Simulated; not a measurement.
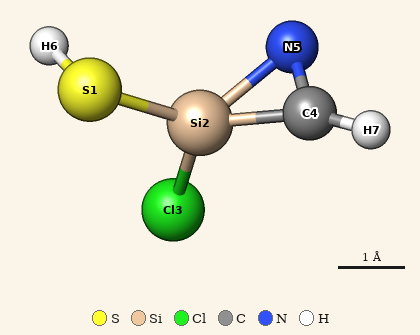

**Figure 1.** The input geometry (ball-and-stick view, seen at a tilt; atoms are numbered from 1 in the order of the input).

# Molecular dynamics, with input and output: CH2ClNSSi (part 1 of 5)

System: CH2ClNSSi, SMILES S[Si]1(Cl)C=N1.
Method: RKS B3LYP-D4/STO-3G.

It belongs to a series of runs on one base structure; here: dynamics from the start. Figures and captions count atoms from 1; the log counts them from 0 in places.

## What the program printed
```
Engine: dft, aarch64-unknown-linux-gnu
Functional definition: B3LYP
  parameter a0 = 0.2
  parameter ax = 0.72
  parameter ac = 0.81
  exchange = (1 - a0 - ax)*slater_x + ax*b88_x + a0*exact_x
  correlation = (1 - ac)*vwn_rpa_c + ac*lyp_c
512 factors; integrals over basis functions are off by at most 8.3e-6 eV
mean field evaluation 1: about -33409.7209 eV, gradient 3.6e1 eV
mean field evaluation 2: about -33397.6384 eV, gradient 7.1e1 eV
mean field evaluation 4: about -33414.4589 eV, gradient 3.8e0 eV
mean field evaluation 8: about -33414.4697 eV, gradient 5.1e-2 eV
mean field -33414.46970005 eV, -1227.9591123357 hartree, gradient 9.0e-6 eV, S^2 0.000000; 0 other end points of the search recorded, 0 dependent functions left out
the calculation of the forces begins
reference -33414.46987874 eV, -1227.9591189024 hartree; 31, 31 occupied and 8, 8 virtual orbitals, 512 factors
md step     0: t =     0.00 fs  T =  1000.0 K  F+E_penalty+E_count = -33414.84671470 eV  E_kin = 0.646300 eV  conserved = -33414.20041471 eV  (24 SCF iters)
these checks for a lower state are left out or cut short: starts, cluster_reference, orbital_swaps, neighbouring_geometries, increment
512 factors; integrals over basis functions are off by at most 8.4e-6 eV
mean field evaluation 16: about -33414.4871 eV, gradient 1.0e0 eV
mean field -33414.46206298 eV, -1227.9588316786 hartree, gradient 1.3e-5 eV, S^2 0.000000; 0 other end points of the search recorded, 0 dependent functions left out
the calculation of the forces begins
reference -33414.46224124 eV, -1227.9588382294 hartree; 31, 31 occupied and 8, 8 virtual orbitals, 512 factors
md step     1: t =     1.00 fs  T =   987.9 K  F+E_penalty+E_count = -33414.83868768 eV  E_kin = 0.638474 eV  conserved = -33414.20021853 eV  (28 SCF iters, 5 dispersion substeps)
[... from here on the SCF iterations and repeated set-up lines of each step are left out, up to the last step ...]
md step     2: t =     2.00 fs  T =   959.5 K  F+E_penalty+E_count = -33414.81963239 eV  E_kin = 0.620116 eV  conserved = -33414.19957004 eV  (28 SCF iters, 5 dispersion substeps)
md step     3: t =     3.00 fs  T =   929.7 K  F+E_penalty+E_count = -33414.79980843 eV  E_kin = 0.600872 eV  conserved = -33414.19916113 eV  (28 SCF iters, 5 dispersion substeps)
md step     4: t =     4.00 fs  T =   908.2 K  F+E_penalty+E_count = -33414.78568286 eV  E_kin = 0.586967 eV  conserved = -33414.19931309 eV  (28 SCF iters, 5 dispersion substeps)
md step     5: t =     5.00 fs  T =   892.1 K  F+E_penalty+E_count = -33414.77502705 eV  E_kin = 0.576556 eV  conserved = -33414.19969816 eV  (28 SCF iters, 5 dispersion substeps)
md step     6: t =     6.00 fs  T =   873.4 K  F+E_penalty+E_count = -33414.76198873 eV  E_kin = 0.564451 eV  conserved = -33414.19969118 eV  (28 SCF iters, 5 dispersion substeps)
md step     7: t =     7.00 fs  T =   851.8 K  F+E_penalty+E_count = -33414.74631066 eV  E_kin = 0.550531 eV  conserved = -33414.19919147 eV  (28 SCF iters, 5 dispersion substeps)
md step     8: t =     8.00 fs  T =   836.7 K  F+E_penalty+E_count = -33414.73462805 eV  E_kin = 0.540791 eV  conserved = -33414.19888347 eV  (27 SCF iters, 5 dispersion substeps)
md step     9: t =     9.00 fs  T =   833.6 K  F+E_penalty+E_count = -33414.73084200 eV  E_kin = 0.538730 eV  conserved = -33414.19921280 eV  (28 SCF iters, 5 dispersion substeps)
md step    10: t =    10.00 fs  T =   835.3 K  F+E_penalty+E_count = -33414.72996067 eV  E_kin = 0.539844 eV  conserved = -33414.19971705 eV  (28 SCF iters, 5 dispersion substeps)
md step    11: t =    11.00 fs  T =   831.4 K  F+E_penalty+E_count = -33414.72460551 eV  E_kin = 0.537324 eV  conserved = -33414.19982336 eV  (28 SCF iters, 5 dispersion substeps)
md step    12: t =    12.00 fs  T =   819.7 K  F+E_penalty+E_count = -33414.71342081 eV  E_kin = 0.529778 eV  conserved = -33414.19955065 eV  (28 SCF iters, 5 dispersion substeps)
md step    13: t =    13.00 fs  T =   806.5 K  F+E_penalty+E_count = -33414.70088289 eV  E_kin = 0.521269 eV  conserved = -33414.19931043 eV  (28 SCF iters, 5 dispersion substeps)
md step    14: t =    14.00 fs  T =   797.7 K  F+E_penalty+E_count = -33414.69099690 eV  E_kin = 0.515547 eV  conserved = -33414.19938525 eV  (28 SCF iters, 5 dispersion substeps)
md step    15: t =    15.00 fs  T =   792.1 K  F+E_penalty+E_count = -33414.68292186 eV  E_kin = 0.511965 eV  conserved = -33414.19961130 eV  (28 SCF iters, 5 dispersion substeps)
md step    16: t =    16.00 fs  T =   785.4 K  F+E_penalty+E_count = -33414.67334034 eV  E_kin = 0.507617 eV  conserved = -33414.19959017 eV  (28 SCF iters, 5 dispersion substeps)
md step    17: t =    17.00 fs  T =   777.3 K  F+E_penalty+E_count = -33414.66213018 eV  E_kin = 0.502368 eV  conserved = -33414.19933524 eV  (25 SCF iters, 5 dispersion substeps)
md step    18: t =    18.00 fs  T =   771.6 K  F+E_penalty+E_count = -33414.65219818 eV  E_kin = 0.498679 eV  conserved = -33414.19930457 eV  (28 SCF iters, 5 dispersion substeps)
md step    19: t =    19.00 fs  T =   768.0 K  F+E_penalty+E_count = -33414.64333887 eV  E_kin = 0.496338 eV  conserved = -33414.19952856 eV  (27 SCF iters, 5 dispersion substeps)
md step    20: t =    20.00 fs  T =   761.5 K  F+E_penalty+E_count = -33414.63191717 eV  E_kin = 0.492163 eV  conserved = -33414.19955404 eV  (27 SCF iters, 5 dispersion substeps)
md step    21: t =    21.00 fs  T =   750.9 K  F+E_penalty+E_count = -33414.61706585 eV  E_kin = 0.485286 eV  conserved = -33414.19935373 eV  (28 SCF iters, 5 dispersion substeps)
md step    22: t =    22.00 fs  T =   739.7 K  F+E_penalty+E_count = -33414.60152564 eV  E_kin = 0.478092 eV  conserved = -33414.19927015 eV  (28 SCF iters, 5 dispersion substeps)
md step    23: t =    23.00 fs  T =   730.4 K  F+E_penalty+E_count = -33414.58688453 eV  E_kin = 0.472055 eV  conserved = -33414.19943314 eV  (28 SCF iters, 5 dispersion substeps)
md step    24: t =    24.00 fs  T =   720.2 K  F+E_penalty+E_count = -33414.57126203 eV  E_kin = 0.465489 eV  conserved = -33414.19965919 eV  (28 SCF iters, 5 dispersion substeps)
md step    25: t =    25.00 fs  T =   705.3 K  F+E_penalty+E_count = -33414.55181865 eV  E_kin = 0.455854 eV  conserved = -33414.19961843 eV  (28 SCF iters, 5 dispersion substeps)
md step    26: t =    26.00 fs  T =   687.5 K  F+E_penalty+E_count = -33414.52963131 eV  E_kin = 0.444313 eV  conserved = -33414.19917822 eV  (28 SCF iters, 5 dispersion substeps)
md step    27: t =    27.00 fs  T =   676.1 K  F+E_penalty+E_count = -33414.51123438 eV  E_kin = 0.436948 eV  conserved = -33414.19882541 eV  (28 SCF iters, 5 dispersion substeps)
md step    28: t =    28.00 fs  T =   677.7 K  F+E_penalty+E_count = -33414.50131962 eV  E_kin = 0.438025 eV  conserved = -33414.19914259 eV  (28 SCF iters, 5 dispersion substeps)
md step    29: t =    29.00 fs  T =   685.4 K  F+E_penalty+E_count = -33414.49470384 eV  E_kin = 0.442946 eV  conserved = -33414.19970012 eV  (28 SCF iters, 5 dispersion substeps)
md step    30: t =    30.00 fs  T =   686.5 K  F+E_penalty+E_count = -33414.48245557 eV  E_kin = 0.443659 eV  conserved = -33414.19961052 eV  (28 SCF iters, 5 dispersion substeps)
md step    31: t =    31.00 fs  T =   680.7 K  F+E_penalty+E_count = -33414.46458811 eV  E_kin = 0.439951 eV  conserved = -33414.19897283 eV  (28 SCF iters, 5 dispersion substeps)
md step    32: t =    32.00 fs  T =   679.6 K  F+E_penalty+E_count = -33414.44940767 eV  E_kin = 0.439220 eV  conserved = -33414.19867715 eV  (28 SCF iters, 5 dispersion substeps)
md step    33: t =    33.00 fs  T =   689.1 K  F+E_penalty+E_count = -33414.44109466 eV  E_kin = 0.445391 eV  conserved = -33414.19914122 eV  (28 SCF iters, 5 dispersion substeps)
md step    34: t =    34.00 fs  T =   700.5 K  F+E_penalty+E_count = -33414.43325291 eV  E_kin = 0.452757 eV  conserved = -33414.19980819 eV  (27 SCF iters, 5 dispersion substeps)
md step    35: t =    35.00 fs  T =   700.6 K  F+E_penalty+E_count = -33414.41660471 eV  E_kin = 0.452802 eV  conserved = -33414.19980152 eV  (25 SCF iters, 5 dispersion substeps)
md step    36: t =    36.00 fs  T =   690.0 K  F+E_penalty+E_count = -33414.39169216 eV  E_kin = 0.445919 eV  conserved = -33414.19900800 eV  (28 SCF iters, 5 dispersion substeps)
md step    37: t =    37.00 fs  T =   685.3 K  F+E_penalty+E_count = -33414.37034633 eV  E_kin = 0.442891 eV  conserved = -33414.19842297 eV  (28 SCF iters, 5 dispersion substeps)
md step    38: t =    38.00 fs  T =   699.1 K  F+E_penalty+E_count = -33414.36113322 eV  E_kin = 0.451813 eV  conserved = -33414.19883699 eV  (28 SCF iters, 5 dispersion substeps)
md step    39: t =    39.00 fs  T =   723.5 K  F+E_penalty+E_count = -33414.35788119 eV  E_kin = 0.467573 eV  conserved = -33414.19957463 eV  (28 SCF iters, 5 dispersion substeps)
md step    40: t =    40.00 fs  T =   741.4 K  F+E_penalty+E_count = -33414.34853975 eV  E_kin = 0.479151 eV  conserved = -33414.19964894 eV  (28 SCF iters, 5 dispersion substeps)
md step    41: t =    41.00 fs  T =   747.2 K  F+E_penalty+E_count = -33414.32974369 eV  E_kin = 0.482897 eV  conserved = -33414.19906635 eV  (27 SCF iters, 5 dispersion substeps)
md step    42: t =    42.00 fs  T =   749.3 K  F+E_penalty+E_count = -33414.30790616 eV  E_kin = 0.484243 eV  conserved = -33414.19857094 eV  (28 SCF iters, 5 dispersion substeps)
md step    43: t =    43.00 fs  T =   755.6 K  F+E_penalty+E_count = -33414.28879160 eV  E_kin = 0.488335 eV  conserved = -33414.19878950 eV  (28 SCF iters, 5 dispersion substeps)
md step    44: t =    44.00 fs  T =   760.6 K  F+E_penalty+E_count = -33414.26849889 eV  E_kin = 0.491564 eV  conserved = -33414.19946772 eV  (28 SCF iters, 5 dispersion substeps)
md step    45: t =    45.00 fs  T =   750.4 K  F+E_penalty+E_count = -33414.23734217 eV  E_kin = 0.485000 eV  conserved = -33414.19958332 eV  (28 SCF iters, 5 dispersion substeps)
md step    46: t =    46.00 fs  T =   723.4 K  F+E_penalty+E_count = -33414.19434366 eV  E_kin = 0.467543 eV  conserved = -33414.19874337 eV  (28 SCF iters, 5 dispersion substeps)
md step    47: t =    47.00 fs  T =   697.6 K  F+E_penalty+E_count = -33414.15245549 eV  E_kin = 0.450891 eV  conserved = -33414.19795837 eV  (28 SCF iters, 5 dispersion substeps)
md step    48: t =    48.00 fs  T =   691.8 K  F+E_penalty+E_count = -33414.12417340 eV  E_kin = 0.447079 eV  conserved = -33414.19806512 eV  (28 SCF iters, 5 dispersion substeps)
md step    49: t =    49.00 fs  T =   707.1 K  F+E_penalty+E_count = -33414.10906394 eV  E_kin = 0.457004 eV  conserved = -33414.19846290 eV  (28 SCF iters, 5 dispersion substeps)
md step    50: t =    50.00 fs  T =   735.9 K  F+E_penalty+E_count = -33414.10077537 eV  E_kin = 0.475624 eV  conserved = -33414.19846661 eV  (28 SCF iters, 5 dispersion substeps)
md step    51: t =    51.00 fs  T =   775.1 K  F+E_penalty+E_count = -33414.09704189 eV  E_kin = 0.500941 eV  conserved = -33414.19823600 eV  (28 SCF iters, 5 dispersion substeps)
md step    52: t =    52.00 fs  T =   825.5 K  F+E_penalty+E_count = -33414.09842865 eV  E_kin = 0.533492 eV  conserved = -33414.19817681 eV  (28 SCF iters, 5 dispersion substeps)
md step    53: t =    53.00 fs  T =   883.8 K  F+E_penalty+E_count = -33414.10267200 eV  E_kin = 0.571183 eV  conserved = -33414.19842464 eV  (24 SCF iters, 5 dispersion substeps)
md step    54: t =    54.00 fs  T =   939.5 K  F+E_penalty+E_count = -33414.10278257 eV  E_kin = 0.607205 eV  conserved = -33414.19880191 eV  (28 SCF iters, 5 dispersion substeps)
md step    55: t =    55.00 fs  T =   980.6 K  F+E_penalty+E_count = -33414.09091513 eV  E_kin = 0.633786 eV  conserved = -33414.19876832 eV  (28 SCF iters, 5 dispersion substeps)
md step    56: t =    56.00 fs  T =  1006.4 K  F+E_penalty+E_count = -33414.06711497 eV  E_kin = 0.650442 eV  conserved = -33414.19813962 eV  (27 SCF iters, 5 dispersion substeps)
md step    57: t =    57.00 fs  T =  1029.7 K  F+E_penalty+E_count = -33414.04112219 eV  E_kin = 0.665514 eV  conserved = -33414.19786799 eV  (28 SCF iters, 5 dispersion substeps)
md step    58: t =    58.00 fs  T =  1059.0 K  F+E_penalty+E_count = -33414.01862549 eV  E_kin = 0.684423 eV  conserved = -33414.19820409 eV  (27 SCF iters, 5 dispersion substeps)
md step    59: t =    59.00 fs  T =  1092.5 K  F+E_penalty+E_count = -33413.99717800 eV  E_kin = 0.706115 eV  conserved = -33414.19785467 eV  (27 SCF iters, 5 dispersion substeps)
md step    60: t =    60.00 fs  T =  1140.4 K  F+E_penalty+E_count = -33413.98282288 eV  E_kin = 0.737050 eV  conserved = -33414.19662907 eV  (27 SCF iters, 5 dispersion substeps)
md step    61: t =    61.00 fs  T =  1229.4 K  F+E_penalty+E_count = -33413.99340329 eV  E_kin = 0.794579 eV  conserved = -33414.19587569 eV  (27 SCF iters, 5 dispersion substeps)
md step    62: t =    62.00 fs  T =  1376.6 K  F+E_penalty+E_count = -33414.03937855 eV  E_kin = 0.889677 eV  conserved = -33414.19653650 eV  (27 SCF iters, 5 dispersion substeps)
md step    63: t =    63.00 fs  T =  1565.5 K  F+E_penalty+E_count = -33414.10863903 eV  E_kin = 1.011794 eV  conserved = -33414.19805738 eV  (27 SCF iters, 5 dispersion substeps)
md step    64: t =    64.00 fs  T =  1756.0 K  F+E_penalty+E_count = -33414.17409158 eV  E_kin = 1.134910 eV  conserved = -33414.19875581 eV  (27 SCF iters, 5 dispersion substeps)
md step    65: t =    65.00 fs  T =  1920.9 K  F+E_penalty+E_count = -33414.21947626 eV  E_kin = 1.241505 eV  conserved = -33414.19770254 eV  (28 SCF iters, 5 dispersion substeps)
md step    66: t =    66.00 fs  T =  2068.0 K  F+E_penalty+E_count = -33414.25417693 eV  E_kin = 1.336545 eV  conserved = -33414.19671742 eV  (27 SCF iters, 5 dispersion substeps)
md step    67: t =    67.00 fs  T =  2207.9 K  F+E_penalty+E_count = -33414.28947847 eV  E_kin = 1.426967 eV  conserved = -33414.19785484 eV  (28 SCF iters, 5 dispersion substeps)
md step    68: t =    68.00 fs  T =  2317.7 K  F+E_penalty+E_count = -33414.31122830 eV  E_kin = 1.497920 eV  conserved = -33414.19940454 eV  (28 SCF iters, 5 dispersion substeps)
md step    69: t =    69.00 fs  T =  2368.6 K  F+E_penalty+E_count = -33414.30109664 eV  E_kin = 1.530845 eV  conserved = -33414.19900819 eV  (28 SCF iters, 5 dispersion substeps)
md step    70: t =    70.00 fs  T =  2371.9 K  F+E_penalty+E_count = -33414.26870634 eV  E_kin = 1.532974 eV  conserved = -33414.19722210 eV  (28 SCF iters, 5 dispersion substeps)
md step    71: t =    71.00 fs  T =  2371.1 K  F+E_penalty+E_count = -33414.24460584 eV  E_kin = 1.532453 eV  conserved = -33414.19586964 eV  (25 SCF iters, 5 dispersion substeps)
md step    72: t =    72.00 fs  T =  2401.0 K  F+E_penalty+E_count = -33414.25230510 eV  E_kin = 1.551797 eV  conserved = -33414.19595622 eV  (28 SCF iters, 5 dispersion substeps)
md step    73: t =    73.00 fs  T =  2461.4 K  F+E_penalty+E_count = -33414.29158326 eV  E_kin = 1.590786 eV  conserved = -33414.19712711 eV  (27 SCF iters, 5 dispersion substeps)
md step    74: t =    74.00 fs  T =  2524.2 K  F+E_penalty+E_count = -33414.34388568 eV  E_kin = 1.631361 eV  conserved = -33414.19796544 eV  (28 SCF iters, 5 dispersion substeps)
md step    75: t =    75.00 fs  T =  2565.7 K  F+E_penalty+E_count = -33414.39392011 eV  E_kin = 1.658231 eV  conserved = -33414.19749221 eV  (28 SCF iters, 5 dispersion substeps)
md step    76: t =    76.00 fs  T =  2585.6 K  F+E_penalty+E_count = -33414.44311333 eV  E_kin = 1.671079 eV  conserved = -33414.19689713 eV  (27 SCF iters, 5 dispersion substeps)
md step    77: t =    77.00 fs  T =  2584.7 K  F+E_penalty+E_count = -33414.49348630 eV  E_kin = 1.670492 eV  conserved = -33414.19754855 eV  (28 SCF iters, 5 dispersion substeps)
md step    78: t =    78.00 fs  T =  2544.7 K  F+E_penalty+E_count = -33414.53148645 eV  E_kin = 1.644658 eV  conserved = -33414.19838637 eV  (28 SCF iters, 5 dispersion substeps)
md step    79: t =    79.00 fs  T =  2450.2 K  F+E_penalty+E_count = -33414.54408800 eV  E_kin = 1.583581 eV  conserved = -33414.19833452 eV  (28 SCF iters, 5 dispersion substeps)
md step    80: t =    80.00 fs  T =  2311.8 K  F+E_penalty+E_count = -33414.53541696 eV  E_kin = 1.494140 eV  conserved = -33414.19772242 eV  (27 SCF iters, 5 dispersion substeps)
md step    81: t =    81.00 fs  T =  2157.3 K  F+E_penalty+E_count = -33414.52094415 eV  E_kin = 1.394272 eV  conserved = -33414.19729602 eV  (27 SCF iters, 5 dispersion substeps)
md step    82: t =    82.00 fs  T =  2009.5 K  F+E_penalty+E_count = -33414.51348422 eV  E_kin = 1.298771 eV  conserved = -33414.19752452 eV  (27 SCF iters, 5 dispersion substeps)
md step    83: t =    83.00 fs  T =  1874.1 K  F+E_penalty+E_count = -33414.51477168 eV  E_kin = 1.211211 eV  conserved = -33414.19818108 eV  (27 SCF iters, 5 dispersion substeps)
md step    84: t =    84.00 fs  T =  1745.9 K  F+E_penalty+E_count = -33414.51939785 eV  E_kin = 1.128344 eV  conserved = -33414.19835617 eV  (28 SCF iters, 5 dispersion substeps)
md step    85: t =    85.00 fs  T =  1627.5 K  F+E_penalty+E_count = -33414.52783123 eV  E_kin = 1.051861 eV  conserved = -33414.19782997 eV  (28 SCF iters, 5 dispersion substeps)
md step    86: t =    86.00 fs  T =  1529.6 K  F+E_penalty+E_count = -33414.54782733 eV  E_kin = 0.988548 eV  conserved = -33414.19795370 eV  (28 SCF iters, 5 dispersion substeps)
md step    87: t =    87.00 fs  T =  1446.1 K  F+E_penalty+E_count = -33414.57606666 eV  E_kin = 0.934617 eV  conserved = -33414.19915835 eV  (28 SCF iters, 5 dispersion substeps)
md step    88: t =    88.00 fs  T =  1352.8 K  F+E_penalty+E_count = -33414.59451345 eV  E_kin = 0.874335 eV  conserved = -33414.19973094 eV  (28 SCF iters, 5 dispersion substeps)
md step    89: t =    89.00 fs  T =  1239.9 K  F+E_penalty+E_count = -33414.59460989 eV  E_kin = 0.801374 eV  conserved = -33414.19894417 eV  (28 SCF iters, 5 dispersion substeps)
md step    90: t =    90.00 fs  T =  1124.8 K  F+E_penalty+E_count = -33414.58756058 eV  E_kin = 0.726950 eV  conserved = -33414.19806395 eV  (25 SCF iters, 5 dispersion substeps)
md step    91: t =    91.00 fs  T =  1026.5 K  F+E_penalty+E_count = -33414.58672225 eV  E_kin = 0.663458 eV  conserved = -33414.19817827 eV  (28 SCF iters, 5 dispersion substeps)
md step    92: t =    92.00 fs  T =   944.7 K  F+E_penalty+E_count = -33414.59201539 eV  E_kin = 0.610536 eV  conserved = -33414.19899478 eV  (28 SCF iters, 5 dispersion substeps)
md step    93: t =    93.00 fs  T =   865.7 K  F+E_penalty+E_count = -33414.59406472 eV  E_kin = 0.559505 eV  conserved = -33414.19952358 eV  (28 SCF iters, 5 dispersion substeps)
md step    94: t =    94.00 fs  T =   784.0 K  F+E_penalty+E_count = -33414.58843766 eV  E_kin = 0.506725 eV  conserved = -33414.19915304 eV  (28 SCF iters, 5 dispersion substeps)
md step    95: t =    95.00 fs  T =   711.4 K  F+E_penalty+E_count = -33414.58331623 eV  E_kin = 0.459809 eV  conserved = -33414.19838660 eV  (28 SCF iters, 5 dispersion substeps)
md step    96: t =    96.00 fs  T =   663.5 K  F+E_penalty+E_count = -33414.59082872 eV  E_kin = 0.428836 eV  conserved = -33414.19836482 eV  (28 SCF iters, 5 dispersion substeps)
md step    97: t =    97.00 fs  T =   638.6 K  F+E_penalty+E_count = -33414.61129845 eV  E_kin = 0.412726 eV  conserved = -33414.19917078 eV  (28 SCF iters, 5 dispersion substeps)
md step    98: t =    98.00 fs  T =   619.4 K  F+E_penalty+E_count = -33414.63326920 eV  E_kin = 0.400308 eV  conserved = -33414.19972852 eV  (28 SCF iters, 5 dispersion substeps)
md step    99: t =    99.00 fs  T =   594.9 K  F+E_penalty+E_count = -33414.64906115 eV  E_kin = 0.384462 eV  conserved = -33414.19946358 eV  (28 SCF iters, 5 dispersion substeps)
md step   100: t =   100.00 fs  T =   570.8 K  F+E_penalty+E_count = -33414.66281552 eV  E_kin = 0.368934 eV  conserved = -33414.19888060 eV  (28 SCF iters, 5 dispersion substeps)
md step   101: t =   101.00 fs  T =   558.4 K  F+E_penalty+E_count = -33414.68284568 eV  E_kin = 0.360886 eV  conserved = -33414.19880587 eV  (28 SCF iters, 5 dispersion substeps)
md step   102: t =   102.00 fs  T =   557.5 K  F+E_penalty+E_count = -33414.70991310 eV  E_kin = 0.360300 eV  conserved = -33414.19943004 eV  (28 SCF iters, 5 dispersion substeps)
md step   103: t =   103.00 fs  T =   555.6 K  F+E_penalty+E_count = -33414.73545893 eV  E_kin = 0.359058 eV  conserved = -33414.20005254 eV  (28 SCF iters, 5 dispersion substeps)
md step   104: t =   104.00 fs  T =   542.6 K  F+E_penalty+E_count = -33414.75206611 eV  E_kin = 0.350700 eV  conserved = -33414.19999656 eV  (28 SCF iters, 5 dispersion substeps)
md step   105: t =   105.00 fs  T =   522.6 K  F+E_penalty+E_count = -33414.76224060 eV  E_kin = 0.337772 eV  conserved = -33414.19961765 eV  (28 SCF iters, 5 dispersion substeps)
md step   106: t =   106.00 fs  T =   504.7 K  F+E_penalty+E_count = -33414.77257620 eV  E_kin = 0.326181 eV  conserved = -33414.19969096 eV  (28 SCF iters, 5 dispersion substeps)
md step   107: t =   107.00 fs  T =   488.6 K  F+E_penalty+E_count = -33414.78296554 eV  E_kin = 0.315795 eV  conserved = -33414.20013136 eV  (28 SCF iters, 5 dispersion substeps)
md step   108: t =   108.00 fs  T =   466.8 K  F+E_penalty+E_count = -33414.78787430 eV  E_kin = 0.301717 eV  conserved = -33414.20034814 eV  (25 SCF iters, 5 dispersion substeps)
md step   109: t =   109.00 fs  T =   435.9 K  F+E_penalty+E_count = -33414.78471319 eV  E_kin = 0.281741 eV  conserved = -33414.20020883 eV  (29 SCF iters, 5 dispersion substeps)
md step   110: t =   110.00 fs  T =   399.7 K  F+E_penalty+E_count = -33414.77597036 eV  E_kin = 0.258307 eV  conserved = -33414.19996833 eV  (28 SCF iters, 5 dispersion substeps)
md step   111: t =   111.00 fs  T =   363.7 K  F+E_penalty+E_count = -33414.76551451 eV  E_kin = 0.235081 eV  conserved = -33414.19983676 eV  (28 SCF iters, 5 dispersion substeps)
```

Run time: the B3LYP-D4/STO-3G dynamics run behind this (7 atoms in its input) needed 9.4 min of wall time on one thread of Arm Neoverse V1. Launch command: `dft run input.yaml --threads 1 --pin off --max-ram 2048MiB --backend cpu --events-out ev --progress --plain --runs-dir out`. The host was shared with other jobs. The program was a development build.
